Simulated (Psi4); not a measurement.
**CH2Cl3Si (SMILES [CH2][Si](Cl)(Cl)Cl) in Psi4**

Wanted: a single-point energy of CH2Cl3Si.

The results are computed with Psi4 1.11.

## 1. The structure to begin with

CH2Cl3Si: 7 atoms, total charge 0, spin state doublet. As SMILES, `[CH2][Si](Cl)(Cl)Cl`. Geometry: relaxed at PBE0-D4/def2-TZVP.

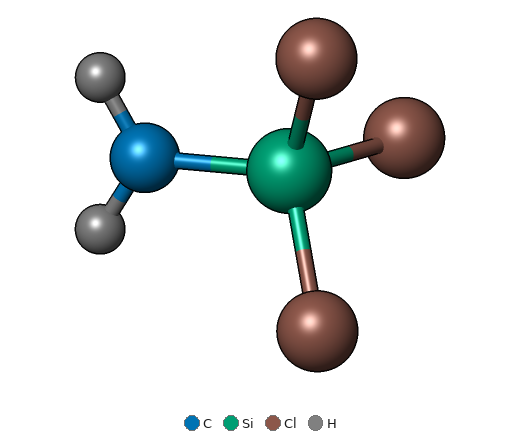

Viewed from a chosen angle; carbon blue, silicon teal, chlorine brown, hydrogen grey.

## 2. The run

Contents of ch2cl3si.py:

```python
import psi4

psi4.set_memory(1600000000)
psi4.set_num_threads(1)
psi4.core.set_output_file('psi4.out', False)

m = psi4.geometry("""
0 2
C     -0.226900     0.723200     0.889000
Si     0.146000    -0.402200    -0.487200
Cl     1.325400    -1.931400     0.156200
Cl    -1.559900    -1.206300    -1.264000
Cl     1.101300     0.602800    -1.977500
H     -0.290500     0.371000     1.912600
H     -0.434000     1.775000     0.725100
symmetry c1
""")

psi4.set_options({
    'basis': '6-311+G**',
    'reference': 'uks',
    'scf_type': 'df',
    'soscf': True,
})

E, wfn = psi4.energy("tpssh", molecule=m, return_wfn=True)
print(f'total energy {E:.8f} hartree = {E * 27.211386:.5f} eV')
for k, v in sorted(psi4.core.scalar_variables().items()):
    print(f'{k:45s} {v:18.10f}')
```

Launch:

```sh
python ch2cl3si.py
```

psi4.out:

```text
=> Loading Basis Set <=

    Name: 6-311+G**
    Role: ORBITAL
    Keyword: BASIS

         ---------------------------------------------------------
                                   SCF
                              UKS Reference
                        1 Threads,   1525 MiB Core
         ---------------------------------------------------------

  ==> Geometry <==

    Molecular point group: c1
    Full point group: C1

    Geometry (in Angstrom), charge = 0, multiplicity = 2:

       Center              X                  Y                   Z               Mass
    ------------   -----------------  -----------------  -----------------  -----------------
         C           -0.437538841527     1.329423257964     1.625515024144    12.000000000000
         SI          -0.064638841527     0.204023257964     0.249315024144    27.976926534650
         CL           1.114761158473    -1.325176742036     0.892715024144    34.968852682000
         CL          -1.770538841527    -0.600076742036    -0.527484975856    34.968852682000
         CL           0.890661158473     1.209023257964    -1.240984975856    34.968852682000
         H           -0.501138841527     0.977223257964     2.649115024144     1.007825032230
         H           -0.644638841527     2.381223257964     1.461615024144     1.007825032230

  Running in c1 symmetry.

  Rotational constants: A =      0.06070  B =      0.05954  C =      0.04395 [cm^-1]
  Rotational constants: A =   1819.80747  B =   1785.09093  C =   1317.59268 [MHz]
  Nuclear repulsion =  426.395847220046448

  Charge       = 0
  Multiplicity = 2
  Electrons    = 73
  Nalpha       = 37
  Nbeta        = 36

  ==> Algorithm <==

  SCF Algorithm Type is DF.
  DIIS enabled.
  MOM disabled.
  Fractional occupation disabled.
  Guess Type is SAD.
  Energy threshold   = 1.00e-06
  Density threshold  = 1.00e-06
  Integral threshold = 1.00e-12

  ==> Primary Basis <==

  Basis Set: 6-311+G**
    Blend: 6-311+G**
    Number of shells: 74
    Number of basis functions: 154
    Number of Cartesian functions: 159
    Spherical Harmonics?: true
    Max angular momentum: 2

  ==> DFT Potential <==

   => LibXC <=

    Version 7.1.2

   => Composite Functional: TPSSH <=

    TPSSh Hyb-GGA Exchange-Correlation Functional

    Deriv               =              1
    GGA                 =           TRUE
    Meta                =           TRUE

    Exchange Hybrid     =           TRUE
    MP2 Hybrid          =          FALSE

   => Exchange Functionals <=

    0.9000   Tao, Perdew, Staroverov & Scuseria

   => Exact (HF) Exchange <=

    0.1000               HF

   => Correlation Functionals <=

    1.0000   Tao, Perdew, Staroverov & Scuseria

   => LibXC Density Thresholds  <==

    XC_HYB_MGGA_XC_TPSSH:  1.00E-15

   => Molecular Quadrature <=

    Radial Scheme          =       TREUTLER
    Pruning Scheme         =           NONE
    Nuclear Scheme         =       TREUTLER

    Blocking Scheme        =         OCTREE
    BS radius alpha        =              1
    Pruning alpha          =              1
    Radial Points          =             75
    Spherical Points       =            302
    Total Points           =         151749
    Total Blocks           =           1249
    Max Points             =            256
    Max Functions          =            132
    Weights Tolerance      =       1.00E-15

   => Loading Basis Set <=

    Name: (6-311+G** AUX)
    Role: JKFIT
    Keyword: DF_BASIS_SCF

  ==> Integral Setup <==

  DFHelper Memory: AOs need 0.131 GiB; user supplied 0.131 GiB.
  SCF_SUBTYPE=INCORE selected. In-core MEM_DF algorithm will be used.
  Using in-core AOs.

  ==> MemDFJK: Density-Fitted J/K Matrices <==

    J tasked:                   Yes
    K tasked:                   Yes
    wK tasked:                   No
    Memory [MiB]:               134
    Algorithm:                 Core
    Schwarz Cutoff:           1E-12
    Mask sparsity (%):       7.4380
    Fitting Condition:        1E-10

   => Auxiliary Basis Set <=

  Basis Set: (6-311+G** AUX)
    Blend: HEAVY-AUG-CC-PVTZ-JKFIT
    Number of shells: 218
    Number of basis functions: 748
    Number of Cartesian functions: 921
    Spherical Harmonics?: true
    Max angular momentum: 4

  Cached 50.0% of DFT collocation blocks in 0.546 [GiB].

  Minimum eigenvalue in the overlap matrix is 6.0494243991E-04.
  Reciprocal condition number of the overlap matrix is 7.0470653001E-05.
    Using symmetric orthogonalization.

  ==> Pre-Iterations <==

  SCF Guess: Superposition of Atomic Densities via on-the-fly atomic UHF (no occupation information).

   -------------------------
    Irrep   Nso     Nmo
   -------------------------
     A        154     154
   -------------------------
    Total     154     154
   -------------------------

  ==> Iterations <==

                           Total Energy        Delta E     RMS |[F,P]|

   @DF-UKS iter SAD: -1709.42016031694584   -1.70942e+03   0.00000e+00
   @DF-UKS iter   1: -1708.87626958644682    5.43891e-01   6.71455e-03 DIIS/ADIIS
   @DF-UKS iter   2: -1706.88865334430420    1.98762e+00   1.06265e-02 DIIS/ADIIS
   @DF-UKS iter   3: -1709.58765748395012   -2.69900e+00   1.47031e-03 DIIS/ADIIS
```

The script printed:

```text
Traceback (most recent call last):
  File "ch2cl3si.py", line 26, in <module>
    E, wfn = psi4.energy("tpssh", molecule=m, return_wfn=True)
RuntimeError:
Fatal Error: Vx: UKS does not support rotated V builds for MGGA's
```

It took 9.9 s on 1 thread of Intel Xeon 6975P-C (Granite Rapids), shared host; peak memory 0.95 GiB.

## 3. Diagnosis

The program stopped with an error.

The log says `Fatal Error: Vx: UKS does not support rotated V builds for MGGA's`. To mend it: soscf at its default in place of yes. The program turns down these settings as typed.
